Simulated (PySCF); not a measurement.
# C₂₆H₁₆: electronic excitations, NMR shifts, part 2 of 2

PySCF 2.14.0. Atoms count from 0. Earlier steps stand in the parts before.

## 7. NMR shifts: GIAO BLYP/pcSseg-1

Job settings and geometry (Å):

```
{"job": {"kind": "nmr", "basis": "pcSseg-1", "pop": false, "xc": "BLYP"}, "charge": 0, "multiplicity": 1}
C     -4.632753     0.064009     2.084080
C     -4.199936    -1.214839     2.310452
C     -2.987216    -1.666419     1.751107
C     -2.567976    -2.991886     1.983237
C     -1.415723    -3.465239     1.422802
C     -0.692188    -2.647808     0.553590
C     -1.072485    -1.344823     0.286665
C     -0.289274    -0.681831    -0.772741
C     -0.174384    -1.335568    -1.944244
C      0.705319    -0.973539    -3.021942
C      1.923171    -0.447225    -2.844841
C      2.520425    -0.044761    -1.569376
C      3.811043    -0.379934    -1.326757
C      4.669926     0.102607    -0.300949
C      4.580991     1.329774     0.271161
C      3.573506     2.297956     0.038492
C      2.283990     2.108789    -0.382010
C      1.378677     3.222287    -0.367286
C      0.052293     3.019556    -0.266638
C     -0.505899     1.701148    -0.117645
C     -1.812509     1.628759     0.291102
C     -2.607850     0.567845     0.817147
C     -3.834890     0.943114     1.362069
C     -2.197402    -0.795819     0.945283
C      0.351906     0.614106    -0.522472
C      1.682534     0.834661    -0.753472
H     -5.573552     0.406685     2.489659
H     -4.780874    -1.899490     2.911836
H     -3.181290    -3.624986     2.609003
H     -1.078205    -4.473565     1.615734
H      0.188694    -3.043566     0.068066
H     -0.787978    -2.212550    -2.112341
H      0.395110    -1.259935    -4.019321
H      2.564320    -0.307616    -3.707712
H      4.259952    -1.101105    -2.000868
H      5.536711    -0.504946    -0.076310
H      5.386330     1.643034     0.923420
H      3.824921     3.307986     0.341741
H      1.790667     4.221603    -0.365964
H     -0.625609     3.859858    -0.214548
H     -2.303741     2.592938     0.372102
H     -4.162925     1.966653     1.245309
```

Method: GIAO BLYP/pcSseg-1 NMR shielding, non-relativistic, gas phase.

The log of the run:

```text
start: PBE on a coarse grid of 35744 points
cycle   1  E = -998.5255137650  dE =  4.512e+00  |g| = 8.375e-01  |ddm| = 7.781e+00
cycle   2  E = -998.4249392645  dE =  1.006e-01  |g| = 1.035e+00  |ddm| = 2.876e+00
cycle   3  E = -998.7069280268  dE = -2.820e-01  |g| = 2.597e-01  |ddm| = 1.911e+00
cycle   4  E = -998.7118144367  dE = -4.886e-03  |g| = 2.293e-01  |ddm| = 7.074e-01
cycle   5  E = -998.7301830618  dE = -1.837e-02  |g| = 6.813e-02  |ddm| = 3.910e-01
cycle   6  E = -998.7314831079  dE = -1.300e-03  |g| = 2.589e-02  |ddm| = 1.247e-01
cycle   7  E = -998.7316425411  dE = -1.594e-04  |g| = 1.348e-02  |ddm| = 4.640e-02
cycle   8  E = -998.7316879633  dE = -4.542e-05  |g| = 4.009e-03  |ddm| = 1.982e-02
final grid: 332710 points
cycle   9  E = -999.7999036463  dE = -8.122e-03  |g| = 3.914e-02  |ddm| = 4.774e-01
cycle  10  E = -999.7996213947  dE =  2.823e-04  |g| = 4.533e-02  |ddm| = 2.058e-01
cycle  11  E = -999.7995039754  dE =  1.174e-04  |g| = 4.614e-02  |ddm| = 1.371e-01
cycle  12  E = -999.8000978332  dE = -5.939e-04  |g| = 2.439e-02  |ddm| = 9.437e-02
cycle  13  E = -999.8002990990  dE = -2.013e-04  |g| = 5.475e-03  |ddm| = 3.923e-02
cycle  14  E = -999.8003082568  dE = -9.158e-06  |g| = 2.027e-03  |ddm| = 9.376e-03
cycle  15  E = -999.8003081730  dE =  8.374e-08  |g| = 8.203e-04  |ddm| = 3.327e-03
cycle  16  E = -999.8003084626  dE = -2.896e-07  |g| = 2.058e-04  |ddm| = 1.201e-03
cycle  17  E = -999.8003091296  dE = -6.670e-07  |g| = 1.037e-04  |ddm| = 4.077e-04
cycle  18  E = -999.8003094917  dE = -3.621e-07  |g| = 5.407e-05  |ddm| = 2.350e-04
converged SCF energy = -999.8003094917

GIAO shielding tensors (ppm)
atom      isotropic    diamagn.    paramagn.     s11        s22        s33       span
  0 C       47.877     253.603    -205.726    -58.568     39.862    162.337    220.905
  1 C       45.581     244.003    -198.422    -48.485     40.482    144.746    193.232
  2 C       41.179     250.964    -209.785    -30.210    -26.342    180.088    210.298
  3 C       43.026     248.098    -205.071    -57.442     39.627    146.894    204.336
  4 C       47.184     255.058    -207.874    -60.978     38.789    163.740    224.717
  5 C       44.160     247.682    -203.522    -57.809     48.608    141.681    199.489
  6 C       31.195     259.090    -227.895    -50.610     -1.250    145.445    196.055
  7 C       14.918     264.275    -249.356    -93.353      4.927    133.182    226.536
  8 C       39.226     249.254    -210.028    -62.898     46.577    134.000    196.898
  9 C       39.506     254.830    -215.323    -63.714     39.340    142.892    206.606
 10 C       36.357     253.182    -216.826    -49.028     31.646    126.452    175.480
 11 C       33.100     259.666    -226.566    -45.935     13.357    131.877    177.812
 12 C       37.337     246.621    -209.284    -50.953     31.520    131.445    182.398
 13 C       38.465     253.788    -215.323    -74.247     43.108    146.534    220.781
 14 C       40.449     254.321    -213.871    -66.710     44.663    143.394    210.105
 15 C       44.567     248.896    -204.328    -40.690     43.455    130.937    171.628
 16 C       33.917     260.684    -226.767    -52.538    -17.078    171.367    223.905
 17 C       45.483     252.253    -206.770    -50.176     46.429    140.194    190.370
 18 C       32.731     250.261    -217.530    -52.488     21.185    129.496    181.984
 19 C       35.482     255.176    -219.694    -39.782     -6.564    152.792    192.573
 20 C       44.245     254.354    -210.108    -21.324     51.038    103.022    124.345
 21 C       38.241     254.370    -216.128    -33.773    -11.535    160.032    193.805
 22 C       41.519     245.038    -203.519    -52.093     37.717    138.934    191.027
 23 C       52.063     248.559    -196.496    -11.002     -6.294    173.486    184.488
 24 C       41.730     253.984    -212.254    -32.910     19.563    138.537    171.447
 25 C       32.513     250.794    -218.282    -36.062     11.964    121.636    157.698
 26 H       24.380      26.282      -1.902     20.645     25.333     27.163      6.518
 27 H       24.284      29.396      -5.112     19.991     24.574     28.287      8.295
 28 H       23.973      30.784      -6.812     19.653     24.164     28.102      8.449
 29 H       24.277      29.688      -5.411     20.349     24.861     27.620      7.271
 30 H       23.787      37.286     -13.499     19.351     23.176     28.833      9.482
 31 H       25.394      35.505     -10.112     22.183     22.997     31.001      8.818
 32 H       25.647      28.771      -3.124     23.945     25.956     27.039      3.093
 33 H       25.760      29.544      -3.784     22.880     27.045     27.354      4.474
 34 H       25.937      31.199      -5.262     22.844     25.255     29.711      6.867
 35 H       25.385      27.526      -2.141     23.092     25.632     27.430      4.338
 36 H       25.672      26.935      -1.263     23.274     26.041     27.700      4.427
 37 H       25.911      31.487      -5.576     23.084     24.973     29.677      6.593
 38 H       25.053      32.159      -7.107     22.854     24.379     27.925      5.072
 39 H       25.200      33.550      -8.350     22.105     25.399     28.094      5.988
 40 H       25.454      37.553     -12.100     20.085     24.939     31.338     11.253
 41 H       24.465      33.403      -8.939     20.343     23.722     29.329      8.986
```

Wall time 40 s (2 threads of Intel Xeon Platinum 8488C, shared host); peak memory 1.2 GiB.

The references, computed at this level on geometries of the same kind, shield at (ppm): 1H TMS 31.80, 13C TMS 178.1. Their shielding less the atom's gives the shift. The references are single molecules in the gas phase.

| atoms | environment | σ (ppm) | δ (ppm) |
| --- | --- | --- | --- |
| C7 | ring-fusion aromatic carbon | 14.9 | 163.1 |
| C6 | ring-fusion aromatic carbon | 31.2 | 146.9 |
| C25 | ring-fusion aromatic carbon | 32.5 | 145.5 |
| C18 | aromatic CH | 32.7 | 145.3 |
| C11 | ring-fusion aromatic carbon | 33.1 | 145.0 |
| C16 | ring-fusion aromatic carbon | 33.9 | 144.1 |
| C19 | ring-fusion aromatic carbon | 35.5 | 142.6 |
| C10 | aromatic CH | 36.4 | 141.7 |
| C12 | aromatic CH | 37.3 | 140.7 |
| C21 | ring-fusion aromatic carbon | 38.2 | 139.8 |
| C13 | aromatic CH | 38.5 | 139.6 |
| C8 | aromatic CH | 39.2 | 138.8 |
| C9 | aromatic CH | 39.5 | 138.5 |
| C14 | aromatic CH | 40.4 | 137.6 |
| C2 | ring-fusion aromatic carbon | 41.2 | 136.9 |
| C22 | aromatic CH | 41.5 | 136.5 |
| C24 | ring-fusion aromatic carbon | 41.7 | 136.3 |
| C3 | aromatic CH | 43.0 | 135.0 |
| C5 | aromatic CH | 44.2 | 133.9 |
| C20 | aromatic CH | 44.2 | 133.8 |
| C15 | aromatic CH | 44.6 | 133.5 |
| C17 | aromatic CH | 45.5 | 132.6 |
| C1 | aromatic CH | 45.6 | 132.5 |
| C4 | aromatic CH | 47.2 | 130.9 |
| C0 | aromatic CH | 47.9 | 130.2 |
| C23 | ring-fusion aromatic carbon | 52.1 | 126.0 |
| H30 | hydrogen on an aromatic CH | 23.79 | 8.01 |
| H28 | hydrogen on an aromatic CH | 23.97 | 7.83 |
| H29 | hydrogen on an aromatic CH | 24.28 | 7.52 |
| H27 | hydrogen on an aromatic CH | 24.28 | 7.52 |
| H26 | hydrogen on an aromatic CH | 24.38 | 7.42 |
| H41 | hydrogen on an aromatic CH | 24.46 | 7.34 |
| H38 | hydrogen on an aromatic CH | 25.05 | 6.75 |
| H39 | hydrogen on an aromatic CH | 25.20 | 6.60 |
| H35 | hydrogen on an aromatic CH | 25.38 | 6.42 |
| H31 | hydrogen on an aromatic CH | 25.39 | 6.41 |
| H40 | hydrogen on an aromatic CH | 25.45 | 6.35 |
| H32 | hydrogen on an aromatic CH | 25.65 | 6.15 |
| H36 | hydrogen on an aromatic CH | 25.67 | 6.13 |
| H33 | hydrogen on an aromatic CH | 25.76 | 6.04 |

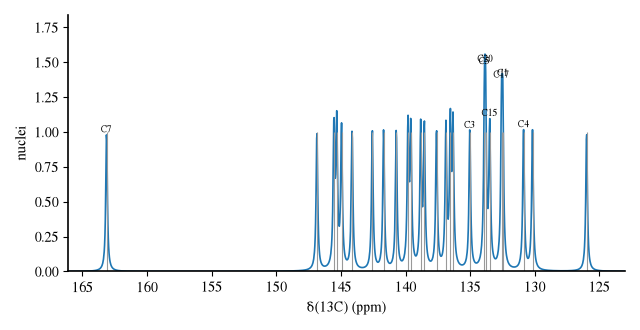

13C lines at the computed shifts, without couplings. Lines are broadened to a width of 0.15 ppm (Lorentzian).

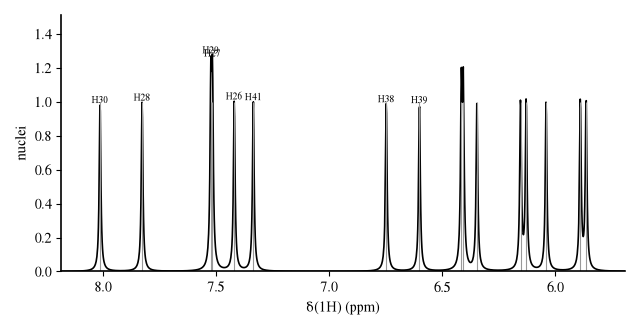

1H lines at the computed shifts, without couplings. Lines are broadened to a width of 0.01 ppm (Lorentzian).

Ring of atoms C0, C1, C2, C21, C22, C23: NICS(0) -6.3, NICS(1) -9.3, NICS(1)zz -21.4 ppm (means of both faces).

Ring of atoms C2, C3, C4, C5, C6, C23: NICS(0) -8.0, NICS(1) -10.6, NICS(1)zz -25.6 ppm (means of both faces).

Ring of atoms C6, C7, C19, C20, C21, C23, C24: NICS(0) 3.3, NICS(1) -0.4, NICS(1)zz 7.5 ppm (means of both faces).

## 8. Results

The summary covers parts 1 to 2.

| quantity | value |
| --- | --- |
| lowest singlet (BLYP/6-311G*) | 1.78 eV (695 nm), f = 0.073 |
| brightest single state of those computed | state 4, 2.84 eV, f = 0.486 |
| 13C shifts against TMS (BLYP/pcSseg-1) | 163.1, 146.9, 145.5, 145.3, 145.0, 144.1, 142.6, 141.7, 140.7, 139.8, 139.6, 138.8, 138.5, 137.6 ppm and more |
| 1H shifts against TMS (BLYP/pcSseg-1) | 8.01, 7.83, 7.52, 7.52, 7.42, 7.34, 6.75, 6.60, 6.42, 6.41, 6.35, 6.15, 6.13, 6.04 ppm and more |
| runs | 2 failed, 1 ended on unsound input |

The first singlet state (HOMO→LUMO 0.69, HOMO→LUMO+1 0.19) lies at 1.78 eV and is bright; of the 16 states computed, the strongest absorption comes from state 4 at 2.84 eV. State 1 absorbs in the visible (695 nm). NICS(1)zz of -21 ppm above the planar ring from C0 marks a diatropic (aromatic) ring current. NICS(1)zz of -26 ppm above the planar ring from C2 marks a diatropic (aromatic) ring current.
